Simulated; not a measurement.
# GaH10N3Si: the cost of one run

Program: an electronic-structure code. Level of theory: RHF/def2-SVP. These are calculated values, not measurements.

1 further run of the same task is left out (it didn't finish).

**1. The system as given**

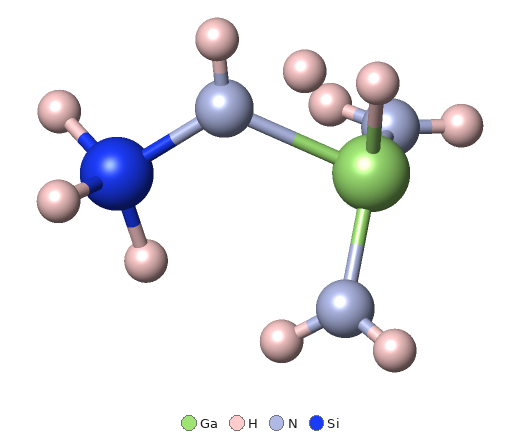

The starting structure, seen from a chosen angle (gallium green, hydrogen pink, nitrogen light blue, silicon blue).

Structure file:

```xyz
15

Ga    0.0000    0.0000    0.0000
H     0.0000    0.0000    1.9200
N     1.6714    0.0000   -0.9650
H     2.1380   -0.9179   -1.2168
H     2.1227    0.9179   -1.2432
N    -1.6714    0.0000   -0.9650
H    -2.3403   -0.8164   -0.8664
H    -1.9204    0.8164   -1.5936
N     0.0999    2.1139    0.7032
H     0.4935    2.3354    1.6622
Si   -0.4942    3.4588   -0.3695
H    -0.8499    2.9175   -1.6780
H    -1.6686    4.0812    0.2345
H     0.5587    4.4580   -0.5268
H     0.0487    1.0304    1.8459
```

**2. A restrained relaxation towards end A**

Springs on the bonds that form and break draw the guess towards this end; the thresholds are loose.

input.yaml

```yaml
crystal:
  periodic: [false, false, false]
  atoms:
    - { symbol: Ga, position_ang: [0.0, 0.0, 0.0] }
    - { symbol: H, position_ang: [0.0, 0.0, 1.92] }
    - { symbol: "N", position_ang: [1.6714, 0.0, -0.965] }
    - { symbol: H, position_ang: [2.138, -0.9179, -1.2168] }
    - { symbol: H, position_ang: [2.1227, 0.9179, -1.2432] }
    - { symbol: "N", position_ang: [-1.6714, 0.0, -0.965] }
    - { symbol: H, position_ang: [-2.3403, -0.8164, -0.8664] }
    - { symbol: H, position_ang: [-1.9204, 0.8164, -1.5936] }
    - { symbol: "N", position_ang: [0.0999, 2.1139, 0.7032] }
    - { symbol: H, position_ang: [0.4935, 2.3354, 1.6622] }
    - { symbol: Si, position_ang: [-0.4942, 3.4588, -0.3695] }
    - { symbol: H, position_ang: [-0.8499, 2.9175, -1.678] }
    - { symbol: H, position_ang: [-1.6686, 4.0812, 0.2345] }
    - { symbol: H, position_ang: [0.5587, 4.458, -0.5268] }
    - { symbol: H, position_ang: [0.0487, 1.0304, 1.8459] }
basis:
  gaussian: { orbitals: def2-SVP }
hamiltonian:
  xc: hf
relax:
  f_tol: 0.15
  max_steps: 25
  restrain:
    - { distance: [0, 8], at: 3.13, k: 30.0 }
    - { distance: [14, 1], at: 1.86, k: 30.0 }
    - { distance: [0, 1], at: 1.57, k: 30.0 }
    - { distance: [14, 8], at: 1.06, k: 30.0 }
output:
  orbitals: {}
```

Command:

```
$ dft run input.yaml --threads 4 --pin off --max-ram 5120MiB --backend cpu --events-out ev --progress --plain --runs-dir out
```

What time and memory should one allow on 4 threads of Arm Neoverse V1, shared host?

About 45 s, with a peak of 0.42 GiB.
